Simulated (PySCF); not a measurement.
# C₄H₁₂P₂Si: NMR shielding calculation

C₄H₁₂P₂Si, computed with GIAO OLYP/6-31++G** NMR shielding, non-relativistic, IEF-PCM chloroform (PySCF 2.14.0).

The geometry comes from this level: GFN2-xTB. It belongs to a series of runs on one base structure; here: solvent chloroform; OLYP/6-31++G**; guess sap; level_shift 0.1. Figures and captions count atoms from 1; the log counts them from 0 in places.

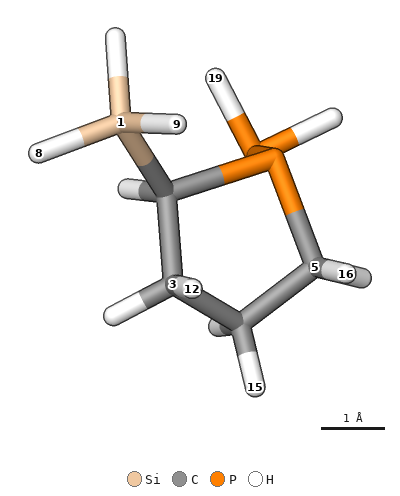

*The input geometry (stick view, seen at a tilt; atoms are numbered from 1 in the order of the input).*

Bond lengths as drawn: C–C 1.52 to 1.53 Å, C–H 1.09 to 1.10 Å, C–P 1.87 to 1.89 Å, C–Si 1.90 Å, H–P 1.39 Å, H–Si 1.46 to 1.47 Å and P–P 2.17 Å.

Key numbers

```tsv
quantity	value
outcome	converged
total energy	−1131.719680 hartree
HOMO	−5.06 eV
LUMO	−0.82 eV
dipole moment	1.47 D
isotropic shielding, Si	445.4 ppm
isotropic shielding, C	156.7 to 167.1 ppm
isotropic shielding, P	405.1 to 548.5 ppm
isotropic shielding, H	27.8 to 30.6 ppm
hardware	1 CPU thread, shared host
wall time	46 s
peak memory	0.88 GiB
```

Remarks

Settings chosen away from the usual ones: solvent chloroform; OLYP/6-31++G**; guess sap; level_shift 0.1.

Input file
```
{"job": {"kind": "nmr", "xc": "OLYP", "basis": "6-31++G**", "solvent": "chloroform", "pop": true, "scf": {"guess": "sap", "level_shift": 0.1}}, "charge": 0, "multiplicity": 1}
Si    -1.565937     1.677356     1.214127
C     -0.526256     0.659955    -0.014581
C     -1.190980    -0.637383    -0.473731
C     -0.081986    -1.573008    -0.937738
C      0.940757    -1.591621     0.189893
P      1.122857     0.176670     0.761293
P      2.403035     0.867811    -0.854682
H     -2.849931     1.993758     0.583315
H     -1.777897     0.871785     2.416807
H     -0.843310     2.906661     1.540763
H     -0.297514     1.277682    -0.891820
H     -1.723567    -1.101917     0.360469
H     -1.912688    -0.440381    -1.268235
H      0.380089    -1.170735    -1.843744
H     -0.457475    -2.574761    -1.154104
H      0.574046    -2.183315     1.033751
H      1.907158    -1.999194    -0.115152
H      3.574722     0.658023    -0.128730
H      2.315071     2.191865    -0.425364
```

The first line tells a small driver script what to run in PySCF; the rest is the geometry in Å.

Command:
```bash
OMP_NUM_THREADS=1 python <driver script> task.json out
```

Log
```
final grid: 145080 points
cycle   1  E = -1080.9841914400  dE =  4.038e+01  |g| = 5.913e+00  |ddm| = 1.119e+03
cycle   2  E = -1045.0682489214  dE =  3.592e+01  |g| = 1.349e+01  |ddm| = 1.086e+03
cycle   3  E = -1071.6704646673  dE = -2.660e+01  |g| = 1.157e+01  |ddm| = 3.993e+01
cycle   4  E = -1075.7980124801  dE = -4.128e+00  |g| = 1.124e+01  |ddm| = 1.404e+01
cycle   5  E = -1077.5534920739  dE = -1.755e+00  |g| = 1.110e+01  |ddm| = 7.899e+00
cycle   6  E = -1078.7538395108  dE = -1.200e+00  |g| = 1.099e+01  |ddm| = 3.612e+00
cycle   7  E = -1079.0267494092  dE = -2.729e-01  |g| = 1.098e+01  |ddm| = 3.691e+00
cycle   8  E = -1079.0986784221  dE = -7.193e-02  |g| = 1.098e+01  |ddm| = 3.197e-01
cycle   9  E = -1079.3932158094  dE = -2.945e-01  |g| = 1.099e+01  |ddm| = 4.739e+00
cycle  10  E = -1040.3437006719  dE =  3.905e+01  |g| = 8.961e+00  |ddm| = 1.911e+02
cycle  11  E = -1099.3080696722  dE = -5.896e+01  |g| = 8.025e+00  |ddm| = 1.951e+02
cycle  12  E = -1118.8219501916  dE = -1.951e+01  |g| = 4.607e+00  |ddm| = 4.873e+01
cycle  13  E = -1119.3475629193  dE = -5.256e-01  |g| = 5.151e+00  |ddm| = 5.753e+01
cycle  14  E = -1131.4234128376  dE = -1.208e+01  |g| = 9.268e-01  |ddm| = 6.061e+01
cycle  15  E = -1131.6371379472  dE = -2.137e-01  |g| = 5.450e-01  |ddm| = 5.443e+00
cycle  16  E = -1131.7125922302  dE = -7.545e-02  |g| = 1.652e-01  |ddm| = 1.832e+00
cycle  17  E = -1131.7187182194  dE = -6.126e-03  |g| = 4.868e-02  |ddm| = 7.920e-01
cycle  18  E = -1131.7195805980  dE = -8.624e-04  |g| = 1.531e-02  |ddm| = 2.676e-01
cycle  19  E = -1131.7196598552  dE = -7.926e-05  |g| = 7.819e-03  |ddm| = 1.106e-01
cycle  20  E = -1131.7196789466  dE = -1.909e-05  |g| = 1.627e-03  |ddm| = 3.193e-02
cycle  21  E = -1131.7196799433  dE = -9.967e-07  |g| = 4.359e-04  |ddm| = 8.741e-03
cycle  22  E = -1131.7196800020  dE = -5.875e-08  |g| = 1.502e-04  |ddm| = 3.267e-03
cycle  23  E = -1131.7196800085  dE = -6.467e-09  |g| = 6.321e-05  |ddm| = 1.057e-03
cycle  24  E = -1131.7196800096  dE = -1.144e-09  |g| = 1.281e-05  |ddm| = 2.270e-04
cycle  25  E = -1131.7196800097  dE = -4.729e-11  |g| = 4.231e-06  |ddm| = 9.840e-05
level shift removed, Fock matrix diagonalised once more
converged SCF energy = -1131.7196800097

GIAO shielding tensors (ppm)
atom      isotropic    diamagn.    paramagn.     s11        s22        s33       span
  0 Si     445.442     871.171    -425.729    415.506    431.349    489.470     73.964
  1 C      167.069     279.794    -112.725    142.773    172.153    186.281     43.508
  2 C      156.729     251.571     -94.842    126.783    167.728    175.677     48.895
  3 C      161.350     245.266     -83.916    134.719    170.192    179.138     44.419
  4 C      160.966     261.415    -100.449    138.666    167.460    176.772     38.107
  5 P      405.081     958.014    -552.933    338.414    392.540    484.289    145.875
  6 P      548.530     964.857    -416.327    468.787    558.365    618.438    149.651
  7 H       27.798      26.634       1.164     23.920     25.553     33.923     10.003
  8 H       28.358      27.180       1.178     24.943     26.884     33.246      8.303
  9 H       27.876      26.777       1.099     23.896     26.255     33.477      9.582
 10 H       30.602      40.332      -9.730     26.023     30.011     35.770      9.748
 11 H       30.348      33.904      -3.555     24.344     29.640     37.061     12.717
 12 H       29.191      32.334      -3.143     23.659     27.558     36.357     12.699
 13 H       29.482      30.051      -0.569     25.020     28.034     35.393     10.373
 14 H       29.465      29.695      -0.230     23.773     27.160     37.461     13.688
 15 H       29.870      32.967      -3.096     24.768     27.061     37.782     13.014
 16 H       29.949      33.409      -3.460     25.178     27.759     36.910     11.732
 17 H       29.353      31.247      -1.894     23.523     26.409     38.126     14.602
 18 H       29.569      31.184      -1.615     23.955     28.108     36.643     12.688
```

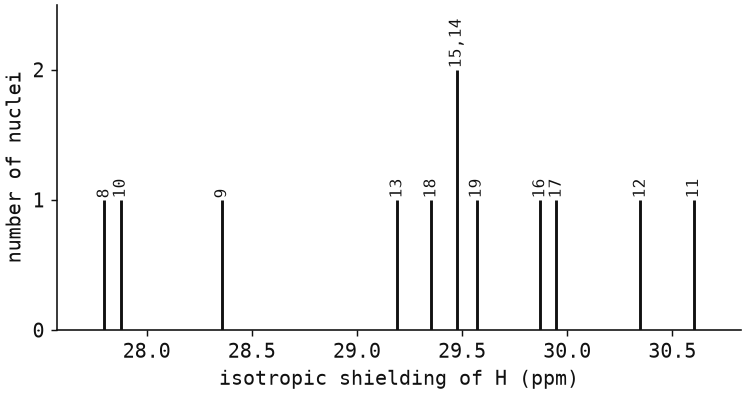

*Isotropic shieldings of the hydrogen nuclei in this fixed geometry, labelled by atom number; shielding grows to the right, so chemical shift grows to the left.*

The least shielded is H8 (27.8 ppm), the most shielded H11 (30.6 ppm).

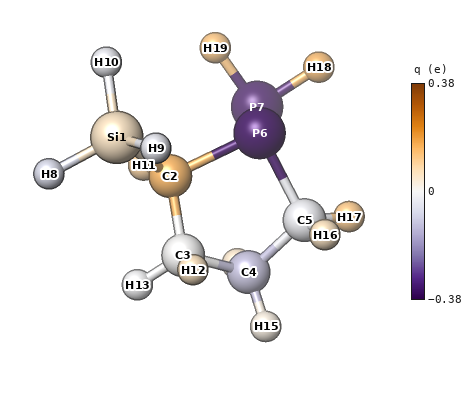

*ESP-fitted charges, as the colour of each atom (ball-and-stick view, seen at an oblique angle; atoms are numbered from 1 in the order of the input).*

By element: Si +0.06, C −0.13 to +0.16, P −0.36 and H −0.07 to +0.17 e.

Hardware: one thread of Arm Neoverse V2. The machine was shared with other jobs.
